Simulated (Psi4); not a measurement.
**B3LYP/def2-SVPD (density fitting, core potential, sweep point 7) run of SnNH3S2 (SMILES [NH2][SnH]1[S][S]1)**

We compute energy and forces of SnNH3S2. The job is set up through a Python script.

The calculation is run with Psi4 1.11.

## 1. The system as given

SnNH3S2 has 7 atoms, charge 0, and is taken as a singlet. SMILES: `[NH2][SnH]1[S][S]1`. Geometry: relaxed at PBE0-D4/def2-TZVP. This is one conformer, not always the lowest.

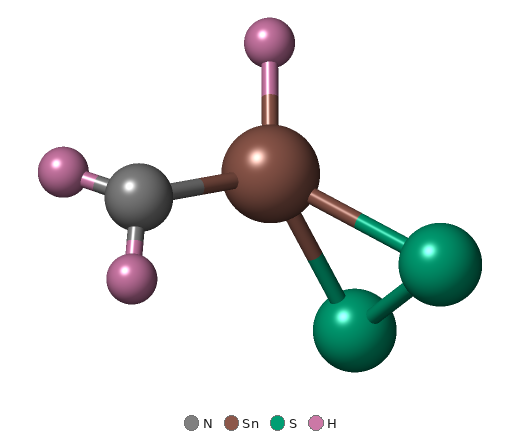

The structure, seen from a chosen angle (nitrogen grey, tin brown, sulfur teal, hydrogen pink).

## 2. Energy and forces at B3LYP/def2-SVPD (density fitting, core potential, sweep point 7)

File job.py:

```python
import psi4

psi4.set_memory(1600000000)
psi4.set_num_threads(1)
psi4.set_output_file('run.log', False)

m = psi4.geometry("""
N     -0.858900     1.180400     0.033200
Sn     0.658800    -0.125900     0.009600
S      0.436900    -1.947300     1.490200
S      0.292300    -2.381600    -0.639300
H     -0.847300     1.845800    -0.729000
H     -1.763700     0.727200     0.057900
H      2.143100     0.633400    -0.268300
symmetry c1
""")

psi4.set_options(dict(basis='def2-SVPD', reference='rks', scf_type='df', damping_percentage=30))

energy_value = psi4.gradient("b3lyp", molecule=m)
print('gradient / Eh bohr^-1')
print(energy_value.np.round(6))
for k, v in sorted(psi4.core.scalar_variables().items()):
    print(f'{k:45s} {v:18.10f}')
```

Started as:

```sh
$ python job.py
```

run.log:

```text
[...]
    !!!  WARNING: ECP capability is in beta. Please check occupations closely.  !!!
[...]
  Running in c1 symmetry.
[...]
  Nuclear repulsion =  330.063632817163239
[...]
  Multiplicity = 1
[...]
  Nalpha       = 32
  Nbeta        = 32
[...]
    Number of basis functions: 130
[...]
   @DF-RKS iter   1: -1066.53024091677480   -5.27707e-01   7.79273e-03 DIIS/ADIIS
[...]
   @DF-RKS iter  29: -1067.07143454909215   -7.36395e-09   8.15066e-11 DIIS/DAMP=30%
[...]
    Orbital Energies [Eh]
    ---------------------
    Doubly Occupied:
       1A    -88.861979     2A    -88.860044     3A    -14.345747
       4A     -7.952840     5A     -7.950856     6A     -5.922916
       7A     -5.921076     8A     -5.918343     9A     -5.916187
      10A     -5.911330    11A     -5.909392    12A     -5.146431
      13A     -3.489056    14A     -3.488111    15A     -3.485258
      16A     -1.076315    17A     -1.074347    18A     -1.073380
      19A     -1.070882    20A     -1.067130    21A     -0.851081
      22A     -0.779388    23A     -0.615721    24A     -0.524872
      25A     -0.506171    26A     -0.398683    27A     -0.375989
      28A     -0.349854    29A     -0.317603    30A     -0.300894
      31A     -0.265542    32A     -0.215926
[...]
  @DF-RKS Final Energy: -1067.07143454909215
   => Energetics <=
    Nuclear Repulsion Energy =            330.0636328171632385
    One-Electron Energy =               -2209.9147736173504200
    Two-Electron Energy =                 875.4036472676773428
    DFT Exchange-Correlation Energy =     -62.6239410165822648
    Empirical Dispersion Energy =           0.0000000000000000
    VV10 Nonlocal Energy =                  0.0000000000000000
    Total Energy =                      -1067.0714345490921460
[...]
 Multipole Moments:
 ------------------------------------------------------------------------------------
     Multipole            Electronic (a.u.)      Nuclear  (a.u.)        Total (a.u.)
 ------------------------------------------------------------------------------------
 L = 1.  Multiply by 2.5417464519 to convert [e a0] to [Debye]
 Dipole X            :         16.8771909          -16.8803476           -0.0031567
 Dipole Y            :         35.2293975          -33.9253732            1.3040243
 Dipole Z            :         -8.6333200            8.0079063           -0.6254137
 Magnitude           :                                                    1.4462474
[...]
  -Total Gradient:
     Atom            X                  Y                   Z
    ------   -----------------  -----------------  -----------------
       1        0.005702391285    -0.006550902886    -0.001453953536
       2       -0.011857980146    -0.012669881997     0.003944940962
       3        0.000021556252     0.007869756834    -0.024482803626
       4        0.002848302641     0.016501674330     0.019411767313
       5        0.000756181488    -0.004582660508     0.003081272880
       6        0.005358612765     0.000944489365    -0.000924691027
       7       -0.002824943164    -0.001260685924     0.000429805712
[...]
```

Standard output:

```text
gradient / Eh bohr^-1
[[ 5.7020e-03 -6.5510e-03 -1.4540e-03]
 [-1.1858e-02 -1.2670e-02  3.9450e-03]
 [ 2.2000e-05  7.8700e-03 -2.4483e-02]
 [ 2.8480e-03  1.6502e-02  1.9412e-02]
 [ 7.5600e-04 -4.5830e-03  3.0810e-03]
 [ 5.3590e-03  9.4400e-04 -9.2500e-04]
 [-2.8250e-03 -1.2610e-03  4.3000e-04]]
CURRENT ENERGY                                  -1067.0714345491
CURRENT REFERENCE ENERGY                        -1067.0714345491
DD SOLVATION ENERGY                                 0.0000000000
DFT FUNCTIONAL TOTAL ENERGY                     -1067.0714345491
DFT TOTAL ENERGY                                -1067.0714345491
DFT VV10 ENERGY                                     0.0000000000
DFT XC ENERGY                                     -62.6239410166
GRID ELECTRONS ALPHA                               32.0000129770
GRID ELECTRONS BETA                                32.0000129770
GRID ELECTRONS TOTAL                               64.0000259540
NUCLEAR REPULSION ENERGY                          330.0636328172
ONE-ELECTRON ENERGY                             -2209.9147736174
PCM POLARIZATION ENERGY                             0.0000000000
PE ENERGY                                           0.0000000000
SCF ITERATION ENERGY                            -1067.0714345491
SCF ITERATIONS                                     29.0000000000
SCF TOTAL ENERGY                                -1067.0714345491
TWO-ELECTRON ENERGY                               875.4036472677
XC GRID RADIAL POINTS                              75.0000000000
XC GRID SPHERICAL POINTS                          302.0000000000
XC GRID TOTAL POINTS                           152215.0000000000
```

Run time: 17 s. Hardware: 1 thread of Intel Xeon 6975P-C (Granite Rapids), shared host; peak memory 0.77 GiB.

## 3. Summary of results

Level: B3LYP/def2-SVPD (density fitting, core potential, sweep point 7).

| quantity | value |
| --- | --- |
| total energy | -1067.07143 Eh |
| dipole moment | 3.68 D |
| HOMO energy | -5.88 eV |
| LUMO energy | -1.87 eV |
| HOMO–LUMO gap | 4.01 eV |
| largest force on an atom | 1.322 eV/Å |

In words: The largest force is 1.32 eV/Å: the shape isn't a stationary point for this species at this level.
